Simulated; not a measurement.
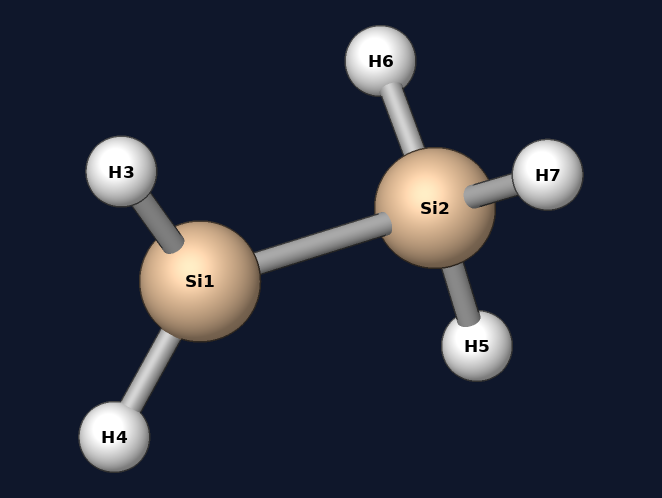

The questions are on Mulliken charges. The species has charge +1 and is a spin singlet. Computed geometry: PBE0-D4/def2-TZVP optimisation. No frequency run is at hand to confirm it as a minimum. Properties computed with RKS PBE0-D4/def2-TZVP.

List the Mulliken charges.

| atom | value (e) |
| --- | --- |
| Si1 | 0.43 |
| Si2 | 0.06 |
| H3 | 0.12 |
| H4 | 0.13 |
| H5 | 0.09 |
| H6 | 0.09 |
| H7 | 0.09 |

Mulliken values depend strongly on the basis set and can even reverse the polarity of a bond.

Run time: the PBE0-D4/def2-TZVP relaxation behind this (7 atoms in its input) took 7.5 s on 2 threads of Arm Neoverse V2. The host was shared, and the program was a development build.
